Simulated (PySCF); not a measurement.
## Electronic structure of C$_{3}$H$_{10}$NPSi$_{2}$ in real space

```yaml
atoms:
  - { symbol: C, position_ang: [-3.2145, -1.2021, 0.4606] }
  - { symbol: C, position_ang: [-1.9110, -0.6184, 0.2360] }
  - { symbol: C, position_ang: [-0.8224, -0.1376, 0.0342] }
  - { symbol: Si, position_ang: [0.8698, 0.6176, -0.1804] }
  - { symbol: N, position_ang: [0.9162, 1.8715, -1.3714] }
  - { symbol: Si, position_ang: [2.4127, -1.0118, -0.7725] }
  - { symbol: P, position_ang: [1.3510, 1.7568, 1.7197] }
  - { symbol: H, position_ang: [-3.3763, -1.3512, 1.5281] }
  - { symbol: H, position_ang: [-3.9908, -0.5415, 0.0747] }
  - { symbol: H, position_ang: [-3.2842, -2.1646, -0.0459] }
  - { symbol: H, position_ang: [0.5621, 2.7884, -1.1501] }
  - { symbol: H, position_ang: [0.7394, 1.6533, -2.3377] }
  - { symbol: H, position_ang: [3.7735, -0.5018, -0.9480] }
  - { symbol: H, position_ang: [2.0274, -1.6374, -2.0407] }
  - { symbol: H, position_ang: [2.4862, -2.0871, 0.2204] }
  - { symbol: H, position_ang: [0.0290, 1.9635, 2.0682] }
  - { symbol: H, position_ang: [1.4248, 0.6144, 2.4946] }
```

Geometry: GFN2-xTB.

Level of theory: PBE0/pcSseg-1, SCF density, gas phase, non-relativistic (PySCF).

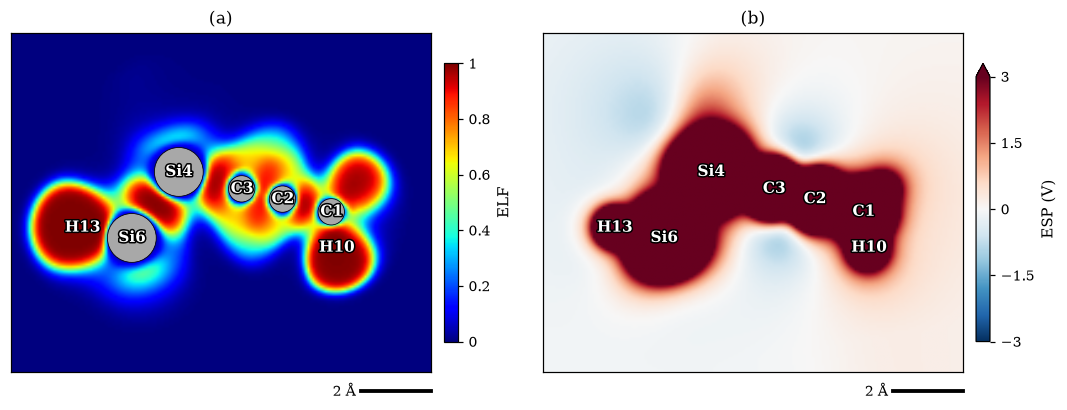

Figure 1. (a) ELF; (b) molecular electrostatic potential on the plane of atoms Si4, Si6 and H13. Grey discs cover the atomic cores in the ELF map.

Question: What does the map show?

Answer:
- Atoms in the plane: C, Si and H.
- C–C (1.21 Å): the ELF peaks at about 0.85 between the atoms (a short, multiple covalent bond).
- C–Si (1.87 Å): the ELF peaks at about 0.95 between the atoms; a shared electron pair.
- Si–Si (2.32 Å): the ELF peaks at about 1 between the atoms: a covalent bond.
- C–H (1.09 Å): the ELF climbs to about 1 towards the hydrogen, as it does in any bond to H: an ordinary covalent bond to hydrogen.
- In this plane, outside the dense part of the molecule, the potential is most negative (−0.9 V) near C3.

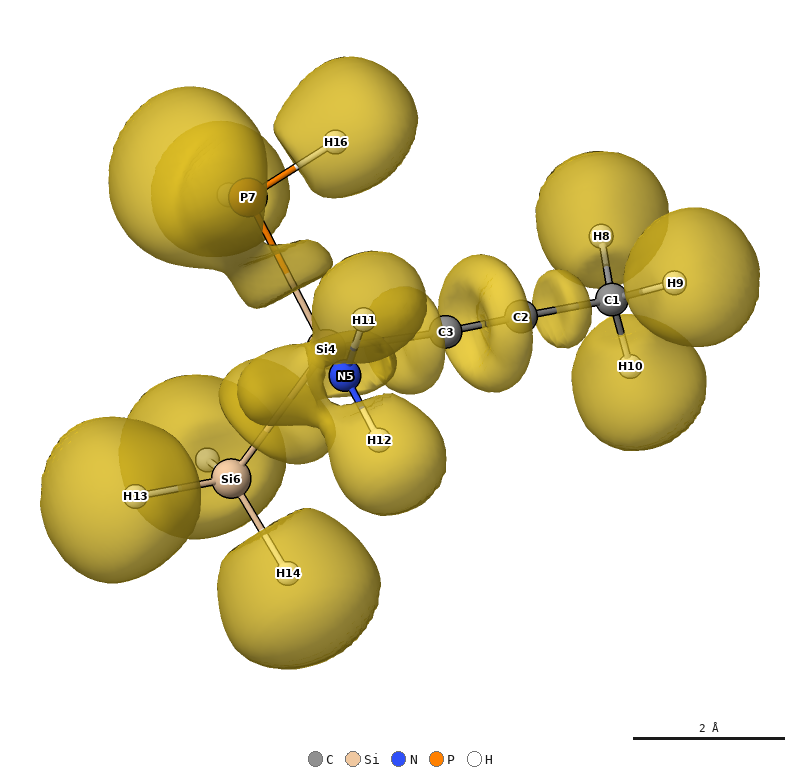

Figure 2. Isosurface of the electron localisation function at 0.8 (yellow), seen at a tilt. Only the valence region is drawn (cores and ρ < 0.01 e/Å³ removed).

Question: Identify the bonds, lone pairs and shells in this picture.

Answer: At this value the surface marks out two regions between bonded C–C atoms (shared pairs), one region between bonded C–Si atoms (shared pairs), one region between bonded Si–Si atoms (shared pairs), eight regions around hydrogen nuclei, one region on P in which the atom's valence shell and bonds are merged and one joined region spread over several atoms (H, N), in which their bonds and any lone pairs are merged. Along the contacts the grid gives the following. Si–N (1.73 Å): the ELF peaks at about 0.90 between the atoms: a polar covalent bond.

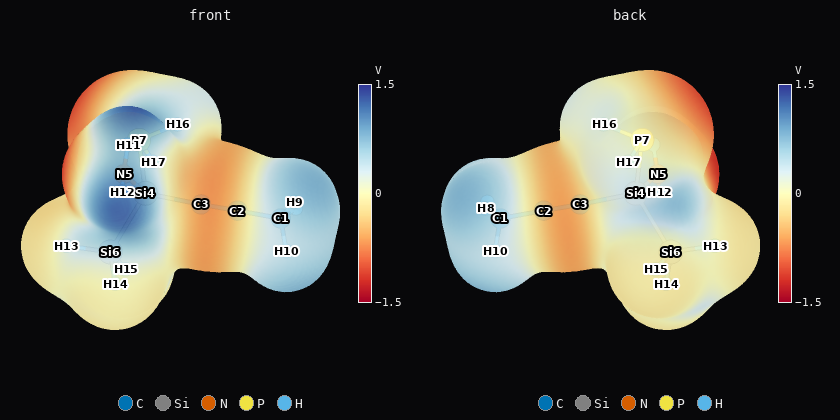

Figure 3. The electrostatic potential painted on the density surface at 0.001 e/bohr³, seen from the front and from behind; the colour scale runs from red (negative) to blue (positive).

Question: Which sites attract a positive test charge, and which a negative one?

Answer: A positive charge is drawn to the negative regions and a negative charge to the positive ones. The most negative region (about −1.1 V) lies over N5, the most positive (about +1.3 V) over H11 and H12. N5 is a likely acceptor of a hydrogen bond.

The PBE0/pcSseg-1 NMR shielding run behind this (17 atoms in its input) took 72 s (wall time) on one thread of Arm Neoverse N1, with a peak memory of 0.84 GiB. The host was shared, so the time is rough.
